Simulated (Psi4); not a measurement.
## Run report: CH$_{5}$P, single-point calculation

System: CH$_{5}$P, SMILES C=[PH3].
Method: CEPA(3)/2ZaPa-NR, RHF (Psi4 1.11).

The geometry comes from this level: GFN2-xTB (4 decimals).

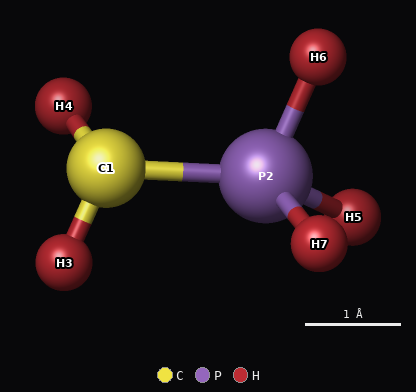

Fig. 1: The structure (ball-and-stick view, seen at a tilt; atoms are numbered from 1 in the order of the input). Bond lengths as drawn: C–H 1.09 Å, C–P 1.69 Å and H–P 1.38 to 1.43 Å.

Input file (job.py)
```python
import psi4
from rdkit import Chem

psi4.set_memory(1600000000)
psi4.set_num_threads(1)
psi4.set_output_file('ch5p.out', False)

rd = Chem.SDMolSupplier('ch5p.sdf', removeHs=False, sanitize=False)[0]
xyz = rd.GetConformer().GetPositions()
atoms = '\n'.join(f'{a.GetSymbol()} {x:.4f} {y:.4f} {z:.4f}' for a, (x, y, z) in zip(rd.GetAtoms(), xyz))
geom = psi4.geometry('0 1\n' + atoms + '\nno_reorient\nno_com')

psi4.set_options({
    'basis': '2ZaPa-NR',
    'scf_type': 'df',
    'freeze_core': True,
})

energy_value = psi4.energy('cepa(3)')
print('E =', round(energy_value, 9))
```

File ch5p.sdf
```

     RDKit          3D

  7  6  0  0  0  0  0  0  0  0999 V2000
   -0.2817   -1.0503    0.3483 C   0  0  0  0  0  0  0  0  0  0  0  0
    0.1491    0.5299   -0.0774 P   0  0  0  0  0  5  0  0  0  0  0  0
    0.4219   -1.7700   -0.0654 H   0  0  0  0  0  0  0  0  0  0  0  0
   -1.3020   -1.2690    0.0398 H   0  0  0  0  0  0  0  0  0  0  0  0
    0.2974    1.2962   -1.2712 H   0  0  0  0  0  0  0  0  0  0  0  0
   -0.6714    1.4276    0.5752 H   0  0  0  0  0  0  0  0  0  0  0  0
    1.3867    0.8357    0.4507 H   0  0  0  0  0  0  0  0  0  0  0  0
  2  1  2  0
  3  1  1  0
  4  1  1  0
  5  2  1  0
  6  2  1  0
  7  2  1  0
M  END
$$$$
```

Launch command:
```bash
python job.py
```

Log
```
Psi4 1.11 release

   => Loading Basis Set <=

    Name: 2ZAPA-NR
    Role: ORBITAL
    Keyword: BASIS

         ---------------------------------------------------------
                                   SCF
                              RHF Reference
                        1 Threads,   1525 MiB Core
         ---------------------------------------------------------

  ==> Geometry <==

    Molecular point group: c1
    Full point group: C1

    Geometry (in Angstrom), charge = 0, multiplicity = 1:

       Center              X                  Y                   Z               Mass
    ------------   -----------------  -----------------  -----------------  -----------------
         C           -0.281700000000    -1.050300000000     0.348300000000    12.000000000000
         P            0.149100000000     0.529900000000    -0.077400000000    30.973761998420
         H            0.421900000000    -1.770000000000    -0.065400000000     1.007825032230
         H           -1.302000000000    -1.269000000000     0.039800000000     1.007825032230
         H            0.297400000000     1.296200000000    -1.271200000000     1.007825032230
         H           -0.671400000000     1.427600000000     0.575200000000     1.007825032230
         H            1.386700000000     0.835700000000     0.450700000000     1.007825032230

  Running in c1 symmetry.

  Rotational constants: A =      2.60698  B =      0.45510  C =      0.43817 [cm^-1]
  Rotational constants: A =  78155.27859  B =  13643.41095  C =  13136.11212 [MHz]
  Nuclear repulsion =   63.567578202800966

  Charge       = 0
  Multiplicity = 1
  Electrons    = 26
  Nalpha       = 13
  Nbeta        = 13

  ==> Algorithm <==

  SCF Algorithm Type is DF.
  DIIS enabled.
  MOM disabled.
  Fractional occupation disabled.
  Guess Type is SAD.
  Energy threshold   = 1.00e-08
  Density threshold  = 1.00e-08
  Integral threshold = 1.00e-12

  ==> Primary Basis <==

  Basis Set: 2ZAPA-NR
    Blend: 2ZAPA-NR
    Number of shells: 39
    Number of basis functions: 75
    Number of Cartesian functions: 78
    Spherical Harmonics?: true
    Max angular momentum: 2

   => Loading Basis Set <=

    Name: (2ZAPA-NR AUX)
    Role: JKFIT
    Keyword: DF_BASIS_SCF

  ==> Integral Setup <==

  DFHelper Memory: AOs need 0.023 GiB; user supplied 1.118 GiB.
  SCF_SUBTYPE=INCORE selected. In-core MEM_DF algorithm will be used.
  Using in-core AOs.

  ==> MemDFJK: Density-Fitted J/K Matrices <==

    J tasked:                   Yes
    K tasked:                   Yes
    wK tasked:                   No
    Memory [MiB]:              1144
    Algorithm:                 Core
    Schwarz Cutoff:           1E-12
    Mask sparsity (%):       0.0000
    Fitting Condition:        1E-10

   => Auxiliary Basis Set <=

  Basis Set: (2ZAPA-NR AUX)
    Blend: AUG-CC-PVTZ-JKFIT
    Number of shells: 142
    Number of basis functions: 480
    Number of Cartesian functions: 586
    Spherical Harmonics?: true
    Max angular momentum: 4

  Minimum eigenvalue in the overlap matrix is 1.0820473910E-03.
  Reciprocal condition number of the overlap matrix is 1.0936909233E-04.
    Using symmetric orthogonalization.

  ==> Pre-Iterations <==

  SCF Guess: Superposition of Atomic Densities via on-the-fly atomic UHF (no occupation information).

   -------------------------
    Irrep   Nso     Nmo
   -------------------------
     A         75      75
   -------------------------
    Total      75      75
   -------------------------

  ==> Iterations <==

                           Total Energy        Delta E     RMS |[F,P]|

   @DF-RHF iter SAD:  -381.15813591149481   -3.81158e+02   0.00000e+00
   @DF-RHF iter   1:  -381.27678663840430   -1.18651e-01   6.25225e-03 DIIS/ADIIS
   @DF-RHF iter   2:  -381.38249852171401   -1.05712e-01   3.65128e-03 DIIS/ADIIS
   @DF-RHF iter   3:  -381.42644534384243   -4.39468e-02   5.23006e-04 DIIS/ADIIS
   @DF-RHF iter   4:  -381.42852024551354   -2.07490e-03   1.04430e-04 DIIS/ADIIS
   @DF-RHF iter   5:  -381.42862378967914   -1.03544e-04   3.88485e-05 DIIS
   @DF-RHF iter   6:  -381.42864265029635   -1.88606e-05   1.76498e-05 DIIS
   @DF-RHF iter   7:  -381.42864714511717   -4.49482e-06   3.94849e-06 DIIS
   @DF-RHF iter   8:  -381.42864740348847   -2.58371e-07   5.44132e-07 DIIS
   @DF-RHF iter   9:  -381.42864740721342   -3.72495e-09   1.20636e-07 DIIS
   @DF-RHF iter  10:  -381.42864740740271   -1.89289e-10   3.24346e-08 DIIS
   @DF-RHF iter  11:  -381.42864740741891   -1.62004e-11   7.81866e-09 DIIS
  Energy and wave function converged.

  ==> Post-Iterations <==

    Orbital Energies [Eh]
    ---------------------

    Doubly Occupied:

       1A    -79.990440     2A    -11.187109     3A     -7.536949
       4A     -5.432052     5A     -5.431250     6A     -5.430248
       7A     -0.982565     8A     -0.814364     9A     -0.602551
      10A     -0.570737    11A     -0.512352    12A     -0.512122
      13A     -0.303494

    Virtual:

      14A      0.033880    15A      0.054192    16A      0.058498
      17A      0.067821    18A      0.083156    19A      0.091546
      20A      0.114502    21A      0.124471    22A      0.156283
      23A      0.175085    24A      0.184344    25A      0.199881
      26A      0.205078    27A      0.209081    28A      0.265642
      29A      0.299283    30A      0.337792    31A      0.344500
      32A      0.380952    33A      0.596309    34A      0.601159
      35A      0.627452    36A      0.640132    37A      0.683593
      38A      0.773279    39A      0.783576    40A      0.812931
      41A      0.941599    42A      0.952181    43A      0.981390
      44A      1.042929    45A      1.061861    46A      1.081754
      47A      1.152584    48A      1.235771    49A      1.262973
      50A      1.336687    51A      1.462009    52A      1.596193
      53A      1.648668    54A      1.770279    55A      1.784502
      56A      1.901430    57A      1.921217    58A      1.939261
      59A      1.985133    60A      2.091000    61A      2.200232
      62A      2.230493    63A      2.332248    64A      2.405341
      65A      2.482992    66A      2.514850    67A      2.606521
      68A      2.673267    69A      3.011621    70A      3.066486
      71A      3.289663    72A      3.352935    73A      3.440012
      74A      3.459551    75A      3.568652

    Final Occupation by Irrep:
              A
    DOCC [    13 ]
    NA   [    13 ]
    NB   [    13 ]

  @DF-RHF Final Energy:  -381.42864740741891

   => Energetics <=

    Nuclear Repulsion Energy =             63.5675782028009664
    One-Electron Energy =                -651.3799818663479755
    Two-Electron Energy =                 206.3837562561281231
    Total Energy =                       -381.4286474074189073

Computation Completed

Properties will be evaluated at   0.000000,   0.000000,   0.000000 [a0]

Properties computed using the SCF density matrix

 Multipole Moments:

 ------------------------------------------------------------------------------------
     Multipole            Electronic (a.u.)      Nuclear  (a.u.)        Total (a.u.)
 ------------------------------------------------------------------------------------

 L = 1.  Multiply by 2.5417464519 to convert [e a0] to [Debye]
 Dipole X            :         -1.0456710            1.2829351            0.2372641
 Dipole Y            :         -3.1474558            4.0954145            0.9479587
 Dipole Z            :         -1.8528958            1.2432508           -0.6096450
 Magnitude           :                                                    1.1517756

 ------------------------------------------------------------------------------------

	total time  =          1 seconds =       0.02 minutes
 MINTS: Wrapper to libmints.

   Calculation information:
      Number of threads:                 1
      Number of atoms:                   7
      Number of AO shells:              39
      Number of SO shells:              39
      Number of primitives:             93
      Number of atomic orbitals:        78
      Number of basis functions:        75

      Number of irreps:                  1
      Integral cutoff                 1.00e-12
      Number of functions per irrep: [  75 ]

 OEINTS: Overlap, kinetic, potential, dipole, and quadrupole integrals
         stored in file 35.

      Computing two-electron integrals...done
      Computed 3983635 non-zero two-electron integrals.
        Stored in file 33.

        ==> Transform all two-electron integrals <==

	Presorting SO-basis two-electron integrals.
	Sorting File: SO Ints (nn|nn) nbuckets = 1
	Constructing frozen core operators
	Starting first half-transformation.
	Sorting half-transformed integrals.
	First half integral transformation complete.
	Starting second half-transformation.
	Two-electron integral transformation complete.

	total time  =          1 seconds =       0.02 minutes

        **********************************************************
        *                                                        *
        *                   CCSD Integral Sort                   *
        *                                                        *
        **********************************************************

        CC integral sort will use                    174.60 mb

        Number of (ab|cd) temporary files:                2
        Number of (ab|ci) temporary files:                3
        Starting temporary file number:                 270

        Initial sort........done.

        Sort (IJ|KL)........done.
        Sort (IJ|KA) 1/2....done.
        Sort (IJ|KA) 2/2....done.
        Sort (IA|JB)........done.
        Sort (IJ|AB)........done.
        Sort (IA|BC) 1/3....done.
        Sort (IA|BC) 2/3....done.
        Sort (IA|BC) 3/3....done.
        Sort (AB|CD) 1/2....done.
        Sort (AB|CD) 2/2....done.

	total time  =          0 seconds =       0.00 minutes

        *******************************************************
        *                                                     *
        *                       CEPA(3)                       *
        *        Coupled Electron Pair Approximation          *
        *                                                     *
        *                                                     *
        *******************************************************

  ==> Input parameters <==

        Freeze core orbitals?                 yes
        Use frozen natural orbitals?           no
        r_convergence:                  1.000e-07
        e_convergence:                  1.000e-06
        Number of DIIS vectors:                 8
        Number of frozen core orbitals:         6
        Number of active occupied orbitals:     7
        Number of active virtual orbitals:     62
        Number of frozen virtual orbitals:      0

  ==> Memory <==

        available memory =                           1525.88 mb
        minimum memory requirements for QCISD =         4.38 mb
        (T) algorithm:                                  3.05 mb (low-memory)
        memory requirements for QCISD(T) =              3.05 mb

  ==> Define tiling <==

        v(ab,cd) diagrams will be evaluated in   1 blocks.
        v(ab,ci) diagrams will be evaluated in   1 blocks over ov2.
        v(ab,ci) diagrams will be evaluated in   1 blocks over ov.

  Allocate cpu memory (    33.48 mb).....done.
  Initialize cpu memory..................done.

  Begin CEPA(3) iterations

   Iter  DIIS          Energy       d(Energy)          |d(T)|     time
      0   0 1   -0.2866253757   -0.2866253757    0.2993313851        0
      1   1 1   -0.3082488100   -0.0216234343    0.0563751003        0
      2   2 1   -0.3190346000   -0.0107857900    0.0210632641        1
      3   3 1   -0.3208183231   -0.0017837231    0.0078315809        0
      4   4 1   -0.3208767941   -0.0000584710    0.0032129327        0
      5   5 1   -0.3209184770   -0.0000416829    0.0012717032        0
      6   6 1   -0.3209150775    0.0000033995    0.0005316058        0
      7   7 1   -0.3209158575   -0.0000007800    0.0002067322        0
      8   8 1   -0.3209158746   -0.0000000170    0.0000820453        0
      9   8 2   -0.3209145691    0.0000013054    0.0000316429        0
     10   8 3   -0.3209149135   -0.0000003443    0.0000138383        0
     11   8 4   -0.3209150932   -0.0000001798    0.0000048109        0
     12   8 5   -0.3209152811   -0.0000001879    0.0000016778        0
     13   8 6   -0.3209153019   -0.0000000208    0.0000005907        0
     14   8 7   -0.3209153057   -0.0000000038    0.0000002797        0
     15   8 8   -0.3209153045    0.0000000012    0.0000001190        0
     16   8 1   -0.3209153050   -0.0000000005    0.0000000531        0

  CEPA(3) iterations converged!

        OS SCS-MP2 correlation energy:          -0.273180244264
        SS SCS-MP2 correlation energy:          -0.019658390721
        SCS-MP2 correlation energy:             -0.292838634985
      * SCS-MP2 total energy:                 -381.721486042404

        OS MP2 correlation energy:              -0.227650203553
        SS MP2 correlation energy:              -0.058975172164
        MP2 correlation energy:                 -0.286625375717
      * MP2 total energy:                     -381.715272783136

        OS CEPA(3) correlation energy:          -0.265277249596
        SS CEPA(3) correlation energy:          -0.055638055432
        CEPA(3) correlation energy:             -0.320915305028
      * CEPA(3) total energy:                 -381.749562712447

  Total time for CEPA(3) iterations:       0.42 s (user)
                                        0.35 s (system)
                                           1 s (total)

  Time per iteration:                   0.03 s (user)
                                        0.02 s (system)
                                        0.06 s (total)

	total time  =          1 seconds =       0.02 minutes
```

Standard output
```
E = -381.749562712
```

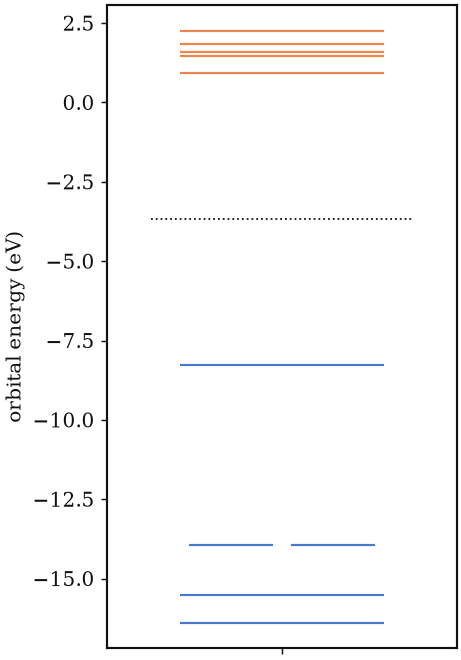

Fig. 2: Orbital energies near the frontier (SCF reference); the dotted line parts filled from empty levels, and levels within 0.02 eV of each other stand side by side. Highest filled −8.26 eV, lowest empty 0.92 eV, 9.18 eV apart.

Summary

| quantity | value |
| --- | --- |
| outcome | converged |
| total energy | −381.749563 hartree |
| SCF energy | −381.428647 hartree |
| MP2 energy | −381.715273 hartree |
| correlation energy | −0.320915 hartree |
| basis functions | 75 |
| HOMO of the SCF reference | −8.26 eV |
| LUMO of the SCF reference | 0.92 eV |
| hardware | 1 thread of Intel Xeon (Granite Rapids), 192 GiB of memory available, shared host |
| wall time | 4.5 s |
| peak memory | 0.45 GiB |
